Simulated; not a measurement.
# GdCl3 (ReO3 type): from the first guess to the electronic structure

Task: find the zero-pressure cell of GdCl3 (ReO3 type) and describe its electrons. The start comes from a prototype table, not from a measured structure.

Program: an electronic-structure code. Level of theory: DFT PBEsol, scalar-relativistic, plane waves, PAW. These are calculated values, not measurements.

## (1) The starting structure

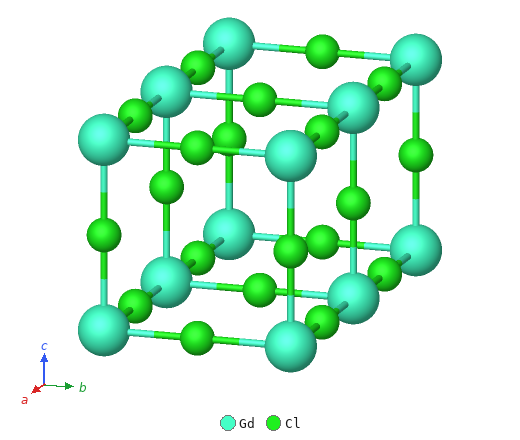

Start, viewed slightly off an axis; gadolinium teal, chlorine green. 2×1×1 cells are drawn. Atoms on the faces are drawn again on the opposite ones.

As a file:

```
Gd Cl
1.0
     5.49600    0.00000    0.00000
     0.00000    5.49600    0.00000
     0.00000    0.00000    5.49600
Gd Cl
1 3
Direct
  0.00000 0.00000 0.00000
  0.50000 0.00000 0.00000
  0.00000 0.00000 0.50000
  0.00000 0.50000 0.00000
```

Starting moments: Gd 7.00 μB.

## (2) The first run

The input, input.yaml:

```yaml
crystal:
  lattice:
    - [5.496, 0.0, 0.0]
    - [0.0, 5.496, 0.0]
    - [0.0, 0.0, 5.496]
  atoms:
    - { symbol: Gd, position: [0.0, 0.0, 0.0], spin: 7.0 }
    - { symbol: Cl, position: [0.5, 0.0, 0.0] }
    - { symbol: Cl, position: [0.0, 0.0, 0.5] }
    - { symbol: Cl, position: [0.0, 0.5, 0.0] }
basis:
  ecutwfc: 420
  ecutrho_ratio: 4
kpoints:
  mp_grid: { grid: [6, 6, 6] }
hamiltonian:
  xc: pbesol
scf:
  occupations: { method: gaussian, width: 0.05 }
output:
  forces: true
  stress: true
  eigenvalues: true
  populations: true
magnetization:
  spin_polarized: true
```

Command:

```console
dft run input.yaml --threads 4 --pin off --max-ram 4096MiB --backend cpu --events-out ev --progress --plain --runs-dir out
```

Output:

```text
Warning: RAYON_NUM_THREADS=4 ignored (pool sized by the plan → 4); use --threads N
Gd: projections on atomic orbitals take those of the free atom [Kr 4d10] 4f7 5s2 5p6 5d1 6s2, of charge +0.00 (hamiltonian.pseudopotentials.projection_atoms); the dataset's partial waves leave at most 2.5e-4 of an orbital's norm unspanned inside its sphere
Engine: dft, aarch64-unknown-linux-gnu
Pseudopotentials: kind: paw
Pseudopotential: Gd, paw, valence charge 18, recommended cutoff 420 eV (normal), Gd.paw
Pseudopotential: Cl, paw, valence charge 7, recommended cutoff 420 eV (normal), Cl.paw
Functional definition: PBEsol
  exchange = pbesol_x
  correlation = pbesol_c
Crystal: 4 atoms, lattice volume = 166.012 Å³
Basis set: ecut = 420 eV, 3239 PW (Γ), exchange–correlation on 80×80×80 points (8 copies of the dense FFT grid, shifted against one another)
Bands: 28, of which v1, the nominal top of the filled ones, is band 20 counted from 1 (19 counted from 0)
Symmetry: 48 space group operations
Space group: Pm-3m (ITA 221), of the structure as read, at distance tolerance 5.5e-5 Å
Magnetic group: BNS 221.92 (UNI 1594), of the structure as read, at distance tolerance 5.5e-5 Å
k-points: 20 of 216
Non-local potential: Gd, projectors of the file, l = 0: 3, l = 1: 2, l = 2: 2, l = 3: 3
Non-local potential: Cl, projectors of the file, l = 0: 2, l = 1: 2, l = 2: 2
PAW form: soft (Blöchl's): semilocal exchange-correlation on the pseudo side does not see the compensation charge
PAW frozen core: Gd, regenerated for the run's functional, and the local potential with it (the file was generated under x = pbe(κ = 0.804, μ = 0.2195149727645171), c = pbe(β = 0.06672455060314922))
PAW frozen core: Cl, regenerated for the run's functional, and the local potential with it (the file was generated under x = pbe(κ = 0.804, μ = 0.2195149727645171), c = pbe(β = 0.06672455060314922))
PAW one-centre angular grid: Gd, 590 points (default); XC on 64 Gauss nodes
PAW one-centre angular grid: Cl, 110 points (default); XC on 64 Gauss nodes
Initial density: superposition of atomic densities (chi_scale 0.1, normalization cell, long waves kept (reshape's long-wave potential 0.02 eV rms))
Starting moments: Σ|m| = 7 μB on 1 of 4 sites
Initial wavefunctions: pseudopotential atomic-orbital guess
Functional: x = pbesol(κ = 0.804, μ = 0.12345679012345678), c = pbesol(β = 0.046)
SCF iter   1: F=—  HF=-12421.461738 eV  |F-HF|=—  |Δ(HF+E_count)|=         —  Δρ=3.25e-2 (↑3.25e-2 ↓3.08e-2)  dr2=1.35e1  dr2_m=3.38e-2  M=6.999 μB ∫|m|=7.003 μB  β_m=0.30  ethr=3.10e-3  ⟨swp⟩=6.2  Hψ=4705  notcnv=0
Mixer restart at iter 1: flushing history
preconditioner: auto → Resta (q_TF=auto, 2.143 Å⁻¹)  ε∞=6.7  [insulator: Δε(μ)=0.170 eV  Ē_g=6.707 eV  σ=0.050 eV  W_gap=0.98  n_scr=26 (ndim 8)  ℏωp=16.0 eV  f_vac=0.278  D(μ)=0.28/eV (n_scr^D=0)  ε∞_Penn≈6.7]
spin=Collinear: Resta preconditioning applied to the charge; magnetization (m = ρ↑ − ρ↓) channel mixes plain (no charge-response kernel on spin).
SCF iter   2: F=—  HF=-12419.320047 eV  |F-HF|=—  |Δ(HF+E_count)|=    2.14e0  Δρ=1.41e-2 (↑1.41e-2 ↓1.14e-2)  dr2=2.14e0  dr2_m=5.10e-2  M=7.000 μB ∫|m|=7.000 μB  β_m=0.36  ethr=3.10e-3  ⟨swp⟩=4.0  Hψ=2862  notcnv=0  defer=77
SCF iter   3: F=—  HF=-12418.735412 eV  |F-HF|=—  |Δ(HF+E_count)|=   5.85e-1  Δρ=7.51e-3 (↑7.30e-3 ↓7.51e-3)  dr2=4.26e-1  dr2_m=4.31e-2  M=7.000 μB ∫|m|=7.000 μB  β_m=0.52  ethr=3.10e-3  ⟨swp⟩=2.6  Hψ=1835  notcnv=0  defer=120
SCF iter   4: F=—  HF=-12418.737427 eV  |F-HF|=—  |Δ(HF+E_count)|=   2.02e-3  Δρ=7.48e-3 (↑1.83e-3 ↓7.48e-3)  dr2=9.44e-2  dr2_m=2.57e-2  M=7.000 μB ∫|m|=7.001 μB  β_m=0.76  ethr=1.09e-3  ⟨swp⟩=2.9  Hψ=2267  notcnv=0  defer=120
SCF iter   5: F=—  HF=-12418.985244 eV  |F-HF|=—  |Δ(HF+E_count)|=   2.48e-1  Δρ=2.19e-3 (↑1.49e-3 ↓2.19e-3)  dr2=2.15e-2  dr2_m=2.72e-3  M=7.000 μB ∫|m|=7.006 μB  β_m=0.77  ethr=2.42e-4  ⟨swp⟩=3.0  Hψ=2338  notcnv=0  defer=120
SCF iter   6: F=—  HF=-12418.988198 eV  |F-HF|=—  |Δ(HF+E_count)|=   2.95e-3  Δρ=3.20e-4 (↑3.20e-4 ↓3.18e-4)  dr2=8.34e-4  dr2_m=9.63e-6  M=7.000 μB ∫|m|=7.013 μB  β_m=0.88  ethr=5.51e-5  ⟨swp⟩=3.0  Hψ=2188  notcnv=0  defer=120
SCF iter   7: F=—  HF=-12418.990332 eV  |F-HF|=—  |Δ(HF+E_count)|=   2.13e-3  Δρ=1.84e-4 (↑1.14e-4 ↓1.84e-4)  dr2=3.45e-4  dr2_m=1.05e-5  M=7.000 μB ∫|m|=7.012 μB  β_m=0.94  ethr=2.14e-6  ⟨swp⟩=2.0  Hψ=1929  notcnv=0  defer=120
SCF iter   8: F=—  HF=-12418.991353 eV  |F-HF|=—  |Δ(HF+E_count)|=   1.02e-3  Δρ=7.54e-5 (↑3.09e-5 ↓7.54e-5)  dr2=3.01e-5  dr2_m=1.13e-6  M=7.000 μB ∫|m|=7.013 μB  β_m=0.97  ethr=8.84e-7  ⟨swp⟩=2.0  Hψ=2034  notcnv=0  defer=120
SCF iter   9: F=—  HF=-12418.991134 eV  |F-HF|=—  |Δ(HF+E_count)|=   2.19e-4  Δρ=4.88e-5 (↑1.53e-5 ↓4.88e-5)  dr2=1.09e-5  dr2_m=9.20e-7  M=7.000 μB ∫|m|=7.013 μB  β_m=0.99  ethr=7.72e-8  ⟨swp⟩=2.5  Hψ=1773  notcnv=0  defer=120
SCF iter  10: F=—  HF=-12418.991133 eV  |F-HF|=—  |Δ(HF+E_count)|=   1.21e-6  Δρ=2.74e-6 (↑2.74e-6 ↓2.71e-6)  dr2=3.89e-8  dr2_m=6.78e-9  M=7.000 μB ∫|m|=7.012 μB  β_m=0.99  ethr=2.79e-8  ⟨swp⟩=2.2  Hψ=1802  notcnv=0  defer=120
SCF iter  11: F=—  HF=-12418.991133 eV  |F-HF|=—  |Δ(HF+E_count)|=   6.35e-8  Δρ=6.85e-7 (↑6.85e-7 ↓4.90e-7)  dr2=2.08e-9  dr2_m=1.76e-10  M=7.000 μB ∫|m|=7.013 μB  β_m=1.00  ethr=9.96e-11  ⟨swp⟩=2.2  Hψ=1905  notcnv=0  defer=120
SCF iter  12: F=-12418.991133 eV  HF=-12418.991133 eV  |F-HF|=1.53e-10  |Δ(HF+E_count)|=   4.45e-9  Δρ=3.81e-7 (↑1.20e-7 ↓3.81e-7)  dr2=3.41e-10  dr2_m=6.23e-11  M=7.000 μB ∫|m|=7.013 μB  ethr=5.33e-12  ⟨swp⟩=8.7  Hψ=5082  notcnv=0
SCF 1 converged in 12 iterations: F = -12418.991133 eV  dr2 = 3.41e-10
SCF converged after 12 iterations
Magnetization: 7.0000 μB (23.0000 up, 16.0000 down)
Absolute magnetization: 7.0123 μB (∫|ρ↑−ρ↓|, with the PAW one-centre terms)
Spin contamination: 0.0078 ħ² per cell (⟨S²⟩ above its minimum at these occupations)
Per-site moments (μB) at R_I (Å): [(6.890580202450901, 1.13355), (0.006168695802308465, 1.13355), (0.006168695802311294, 1.13355), (0.006168695802311768, 1.13355)]
Free energy (F): -12418.991133 eV
Harris-Foulkes:  -12418.991133 eV  (|F-HF|=1.53e-10)
Internal energy: -12418.991133 eV  (E = F + TS)
E sigma→0 (E₀):  -12418.991133 eV
Fermi energy:    0.568588 eV
--- Per-component energies (eV) ---
  E_band       = -339.810887
  E_kinetic    = 877.446341
  E_local      = -4689.952003  (includes V_loc(G=0)·N_el)
  E_nonlocal   = 380.875491
  E_hartree    = 1901.298190
  E_xc         = -546.014942
  E_vxc        = -611.681104  (∫ρ·V_xc dr)
  E_paw        = -8273.522139  (= ΣΔE_a)
  E_vpaw       = -99.095027  (= ΣTr[D̂ρ^β])
  E_aug_tail   = 0.000279  (compensation charges beyond the density's cutoff)
  E_ewald      = -2070.018816
  E_core_change = 0.896467  (= ΣΔE_core)
  E_smearing   = -0.000000  (= −TS)
  E_closure    = -0.000000  (closes the sum)
  Σ components = -12418.991133   (vs F -12418.991133, Δ=0.00e0)
--- Forces (eV/Å), atoms counted from 1 ---
  atom   1  Gd    -0.00000000     0.00000000     0.00000000
  atom   2  Cl     0.00000000    -0.00000000    -0.00000000
  atom   3  Cl     0.00000000    -0.00000000     0.00000000
  atom   4  Cl     0.00000000     0.00000000    -0.00000000
  max |Σ_I F_I| component: 5.75e-30 eV/Å
--- Stress (GPa, compression-positive) ---
       -3.407085       0.000000       0.000000
        0.000000      -3.407085       0.000000
        0.000000       0.000000      -3.407085
  P = ⅓ Tr σ = -3.4071 GPa (-34.071 kbar)
--- Band table (eV; the first three rows and the last of 40) ---
  k-point 0 ↑: bands = ["-44.1049", "-21.4658", "-21.4658", "-21.4658", "-13.3979", "-13.1451", "-13.1451", "-3.7170", "-3.7170", "-3.7170", "-3.6204", "-3.6204", "-3.6204", "-3.6022", "-1.9873", "-1.9873", "-1.9873", "-0.8521", "-0.8521", "-0.8521", "-0.7656", "-0.7656", "-0.7656", "3.3615", "3.3615", "3.3615", "4.6140", "4.6140"]
  k-point 1 ↑: bands = ["-44.1048", "-21.4750", "-21.4657", "-21.4657", "-13.3680", "-13.1446", "-13.1137", "-3.7164", "-3.7164", "-3.7049", "-3.6207", "-3.6177", "-3.6177", "-3.6023", "-2.2423", "-1.9594", "-1.9594", "-0.9721", "-0.9460", "-0.9460", "-0.8688", "-0.7908", "-0.7908", "3.3695", "3.6154", "3.6154", "4.6176", "4.8830"]
  k-point 2 ↑: bands = ["-44.1048", "-21.4933", "-21.4655", "-21.4655", "-13.3270", "-13.1437", "-13.0285", "-3.7154", "-3.7154", "-3.6583", "-3.6214", "-3.6120", "-3.6120", "-3.6025", "-2.8171", "-1.8840", "-1.8840", "-1.1892", "-1.1788", "-1.1788", "-0.9018", "-0.7964", "-0.7964", "3.3856", "4.1538", "4.1538", "4.6244", "5.0499"]
  k-point 19 ↓: bands = ["-41.0647", "-19.3504", "-19.3504", "-19.3504", "-12.8821", "-12.8821", "-12.8821", "-3.4419", "-2.7691", "-2.7691", "-1.9539", "-1.9539", "-1.9539", "-0.4365", "-0.4365", "-0.4365", "1.5741", "1.5741", "1.5741", "1.5821", "1.5821", "1.5821", "1.5848", "6.2006", "6.2006", "6.2006", "7.5017", "8.2034"]
--- Löwdin populations: 4 sites ---
  site symbol       q [e]    m [muB]
     0     Gd     17.0051     6.9582
     1     Cl      7.3065     0.0118
     2     Cl      7.3065     0.0118
     3     Cl      7.3065     0.0118
  spilling = 0.001935 (of n_electrons = 39.000000)
```

Wall time 9.9 s (4 threads of an Arm CPU, shared host); peak memory 0.56 GiB.

Read off: volume 41.503 Å³/atom, pressure -3.41 GPa, mesh gap 2.01 eV, moments in the atoms' spheres Gd 6.89 μB.

## (3) Volume 40.560 Å³/atom

input.yaml: that of step 2 with these lines changed.

```diff
@@ -2,7 +2,7 @@
   lattice:
-    - [5.496, 0.0, 0.0]
-    - [0.0, 5.496, 0.0]
-    - [0.0, 0.0, 5.496]
+    - [5.4540690445, 0.0, 0.0]
+    - [0.0, 5.4540690445, 0.0]
+    - [0.0, 0.0, 5.4540690445]
   atoms:
-    - { symbol: Gd, position: [0.0, 0.0, 0.0], spin: 7.0 }
+    - { symbol: Gd, position: [0.0, 0.0, 0.0], spin: 7.58 }
     - { symbol: Cl, position: [0.5, 0.0, 0.0] }
```

Command:

```console
dft run input.yaml --threads 4 --pin off --max-ram 4096MiB --backend cpu --events-out ev --progress --plain --runs-dir out
```

Output:

```text
Warning: RAYON_NUM_THREADS=4 ignored (pool sized by the plan → 4); use --threads N
Gd: projections on atomic orbitals take those of the free atom [Kr 4d10] 4f7 5s2 5p6 5d1 6s2, of charge +0.00 (hamiltonian.pseudopotentials.projection_atoms); the dataset's partial waves leave at most 2.5e-4 of an orbital's norm unspanned inside its sphere
[... 7 set-up lines as earlier in the session ...]
Crystal: 4 atoms, lattice volume = 162.241 Å³
Basis set: ecut = 420 eV, 3191 PW (Γ), exchange–correlation on 80×80×80 points (8 copies of the dense FFT grid, shifted against one another)
Bands: 28, of which v1, the nominal top of the filled ones, is band 20 counted from 1 (19 counted from 0)
[... 2 set-up lines as earlier in the session ...]
Magnetic group: BNS 221.92 (UNI 1594), of the structure as read, at distance tolerance 5.5e-5 Å
k-points: 20 of 216
[... 7 set-up lines as earlier in the session ...]
Initial density: superposition of atomic densities (chi_scale 0.1, normalization cell, long waves kept (reshape's long-wave potential 0.01 eV rms))
Starting moments: Σ|m| = 7.58 μB on 1 of 4 sites
[... 2 set-up lines as earlier in the session ...]
SCF iter   1: F=—  HF=-12421.541611 eV  |F-HF|=—  |Δ(HF+E_count)|=         —  Δρ=3.24e-2 (↑3.24e-2 ↓3.16e-2)  dr2=1.34e1  dr2_m=4.49e-2  M=7.000 μB ∫|m|=7.008 μB  β_m=0.30  ethr=3.10e-3  ⟨swp⟩=6.4  Hψ=4704  notcnv=0
Mixer restart at iter 1: flushing history
preconditioner: auto → Resta (q_TF=auto, 2.151 Å⁻¹)  ε∞=6.7  [insulator: Δε(μ)=0.187 eV  Ē_g=6.806 eV  σ=0.050 eV  W_gap=0.99  n_scr=26 (ndim 8)  ℏωp=16.2 eV  f_vac=0.269  D(μ)=0.13/eV (n_scr^D=0)  ε∞_Penn≈6.7]
spin=Collinear: Resta preconditioning applied to the charge; magnetization (m = ρ↑ − ρ↓) channel mixes plain (no charge-response kernel on spin).
SCF iter   2: F=—  HF=-12419.402842 eV  |F-HF|=—  |Δ(HF+E_count)|=    2.14e0  Δρ=1.39e-2 (↑1.39e-2 ↓1.26e-2)  dr2=2.21e0  dr2_m=5.61e-2  M=7.000 μB ∫|m|=7.001 μB  β_m=0.36  ethr=3.10e-3  ⟨swp⟩=4.0  Hψ=2897  notcnv=0  defer=54
SCF iter   3: F=—  HF=-12418.808160 eV  |F-HF|=—  |Δ(HF+E_count)|=   5.95e-1  Δρ=8.03e-3 (↑7.05e-3 ↓8.03e-3)  dr2=4.37e-1  dr2_m=4.41e-2  M=7.000 μB ∫|m|=7.000 μB  β_m=0.52  ethr=3.10e-3  ⟨swp⟩=3.1  Hψ=2026  notcnv=0  defer=61
SCF iter   4: F=—  HF=-12418.815597 eV  |F-HF|=—  |Δ(HF+E_count)|=   7.44e-3  Δρ=7.50e-3 (↑1.96e-3 ↓7.50e-3)  dr2=9.28e-2  dr2_m=2.61e-2  M=7.000 μB ∫|m|=7.000 μB  β_m=0.76  ethr=1.12e-3  ⟨swp⟩=3.0  Hψ=2374  notcnv=0  defer=61
SCF iter   5: F=—  HF=-12419.058736 eV  |F-HF|=—  |Δ(HF+E_count)|=   2.43e-1  Δρ=1.99e-3 (↑1.33e-3 ↓1.99e-3)  dr2=1.94e-2  dr2_m=1.92e-3  M=7.000 μB ∫|m|=7.006 μB  β_m=0.77  ethr=2.38e-4  ⟨swp⟩=3.0  Hψ=2457  notcnv=0  defer=61
SCF iter   6: F=—  HF=-12419.062409 eV  |F-HF|=—  |Δ(HF+E_count)|=   3.67e-3  Δρ=3.12e-4 (↑2.88e-4 ↓3.12e-4)  dr2=8.61e-4  dr2_m=1.25e-5  M=7.000 μB ∫|m|=7.012 μB  β_m=0.88  ethr=4.98e-5  ⟨swp⟩=3.3  Hψ=2329  notcnv=0  defer=61
SCF iter   7: F=—  HF=-12419.064523 eV  |F-HF|=—  |Δ(HF+E_count)|=   2.11e-3  Δρ=1.87e-4 (↑1.19e-4 ↓1.87e-4)  dr2=3.59e-4  dr2_m=1.17e-5  M=7.000 μB ∫|m|=7.012 μB  β_m=0.94  ethr=2.21e-6  ⟨swp⟩=2.0  Hψ=1793  notcnv=0  defer=61
SCF iter   8: F=—  HF=-12419.065621 eV  |F-HF|=—  |Δ(HF+E_count)|=   1.10e-3  Δρ=9.19e-5 (↑2.79e-5 ↓9.19e-5)  dr2=3.35e-5  dr2_m=2.05e-6  M=7.000 μB ∫|m|=7.013 μB  β_m=0.97  ethr=9.20e-7  ⟨swp⟩=2.0  Hψ=2040  notcnv=0  defer=61
SCF iter   9: F=—  HF=-12419.065448 eV  |F-HF|=—  |Δ(HF+E_count)|=   1.73e-4  Δρ=4.67e-5 (↑1.67e-5 ↓4.67e-5)  dr2=9.38e-6  dr2_m=9.52e-7  M=7.000 μB ∫|m|=7.013 μB  β_m=0.99  ethr=8.59e-8  ⟨swp⟩=2.0  Hψ=1661  notcnv=0  defer=61
SCF iter  10: F=—  HF=-12419.065447 eV  |F-HF|=—  |Δ(HF+E_count)|=   1.12e-6  Δρ=4.21e-6 (↑2.91e-6 ↓4.21e-6)  dr2=2.98e-8  dr2_m=1.22e-8  M=7.000 μB ∫|m|=7.013 μB  β_m=0.99  ethr=2.41e-8  ⟨swp⟩=2.2  Hψ=1795  notcnv=0  defer=61
SCF iter  11: F=-12419.065447 eV  HF=-12419.065447 eV  |F-HF|=1.42e-9  |Δ(HF+E_count)|=   2.55e-8  Δρ=1.71e-6 (↑6.31e-7 ↓1.71e-6)  dr2=4.43e-9  dr2_m=1.50e-9  M=7.000 μB ∫|m|=7.013 μB  ethr=7.64e-11  ⟨swp⟩=10.2  Hψ=5416  notcnv=0
SCF 1 converged in 11 iterations: F = -12419.065447 eV  dr2 = 4.43e-9
SCF converged after 11 iterations
Magnetization: 7.0000 μB (23.0000 up, 16.0000 down)
Absolute magnetization: 7.0124 μB (∫|ρ↑−ρ↓|, with the PAW one-centre terms)
Spin contamination: 0.0078 ħ² per cell (⟨S²⟩ above its minimum at these occupations)
Per-site moments (μB) at R_I (Å): [(6.88783793497112, 1.124901740428125), (0.0059266321284683334, 1.124901740428125), (0.00592663212847047, 1.124901740428125), (0.005926632128471079, 1.124901740428125)]
Free energy (F): -12419.065447 eV
Harris-Foulkes:  -12419.065447 eV  (|F-HF|=1.42e-9)
Internal energy: -12419.065447 eV  (E = F + TS)
E sigma→0 (E₀):  -12419.065447 eV
Fermi energy:    0.777923 eV
--- Per-component energies (eV) ---
  E_band       = -332.844846
  E_kinetic    = 878.678271
  E_local      = -4666.004209  (includes V_loc(G=0)·N_el)
  E_nonlocal   = 380.698607
  E_hartree    = 1892.576043
  E_xc         = -546.515907
  E_vxc        = -612.346694  (∫ρ·V_xc dr)
  E_paw        = -8273.461850  (= ΣΔE_a)
  E_vpaw       = -99.026004  (= ΣTr[D̂ρ^β])
  E_aug_tail   = 0.000280  (compensation charges beyond the density's cutoff)
  E_ewald      = -2085.933148
  E_core_change = 0.896467  (= ΣΔE_core)
  E_smearing   = -0.000000  (= −TS)
  E_closure    = -0.000000  (closes the sum)
  Σ components = -12419.065447   (vs F -12419.065447, Δ=0.00e0)
--- Forces (eV/Å), atoms counted from 1 ---
  atom   1  Gd     0.00000000    -0.00000000    -0.00000000
  atom   2  Cl     0.00000000    -0.00000000    -0.00000000
  atom   3  Cl     0.00000000     0.00000000     0.00000000
  atom   4  Cl     0.00000000     0.00000000    -0.00000000
  max |Σ_I F_I| component: 8.45e-30 eV/Å
--- Stress (GPa, compression-positive) ---
       -2.894890       0.000000       0.000000
        0.000000      -2.894890       0.000000
       -0.000000       0.000000      -2.894890
  P = ⅓ Tr σ = -2.8949 GPa (-28.949 kbar)
--- Band table (eV; the first three rows and the last of 40) ---
  k-point 0 ↑: bands = ["-43.8381", "-21.2159", "-21.2159", "-21.2159", "-13.2865", "-13.0217", "-13.0217", "-3.4683", "-3.4683", "-3.4683", "-3.3584", "-3.3584", "-3.3584", "-3.3347", "-1.8398", "-1.8398", "-1.8398", "-0.7101", "-0.7101", "-0.7101", "-0.6022", "-0.6022", "-0.6022", "3.5405", "3.5405", "3.5405", "4.8758", "4.8758"]
  k-point 1 ↑: bands = ["-43.8380", "-21.2265", "-21.2158", "-21.2158", "-13.2546", "-13.0212", "-12.9864", "-3.4677", "-3.4677", "-3.4576", "-3.3588", "-3.3552", "-3.3552", "-3.3347", "-2.0962", "-1.8107", "-1.8107", "-0.8256", "-0.8064", "-0.8064", "-0.7278", "-0.6317", "-0.6317", "3.5491", "3.8072", "3.8072", "4.8795", "5.1600"]
  k-point 2 ↑: bands = ["-43.8379", "-21.2475", "-21.2155", "-21.2155", "-13.2118", "-13.0202", "-12.8906", "-3.4666", "-3.4666", "-3.4121", "-3.3596", "-3.3487", "-3.3487", "-3.3349", "-2.6860", "-1.7299", "-1.7299", "-1.0589", "-1.0508", "-1.0508", "-0.7628", "-0.6402", "-0.6402", "3.5663", "4.3737", "4.3737", "4.8866", "5.3441"]
  k-point 19 ↓: bands = ["-40.7996", "-19.1167", "-19.1167", "-19.1167", "-12.7279", "-12.7279", "-12.7279", "-3.3303", "-2.6635", "-2.6635", "-1.8621", "-1.8621", "-1.8621", "-0.2808", "-0.2808", "-0.2808", "1.8370", "1.8370", "1.8370", "1.8447", "1.8447", "1.8447", "1.8492", "6.4845", "6.4845", "6.4845", "7.6333", "8.4358"]
--- Löwdin populations: 4 sites ---
  site symbol       q [e]    m [muB]
     0     Gd     17.0356     6.9580
     1     Cl      7.2964     0.0119
     2     Cl      7.2964     0.0119
     3     Cl      7.2964     0.0119
  spilling = 0.001925 (of n_electrons = 39.000000)
```

Run time: 9.7 s. Hardware: 4 threads of an Arm CPU, shared host; peak memory 0.56 GiB.

In short: volume 40.560 Å³/atom, pressure -2.89 GPa, mesh gap 2.12 eV, moments in the atoms' spheres Gd 6.89 μB.

(Part 1 of 3 ends here.)
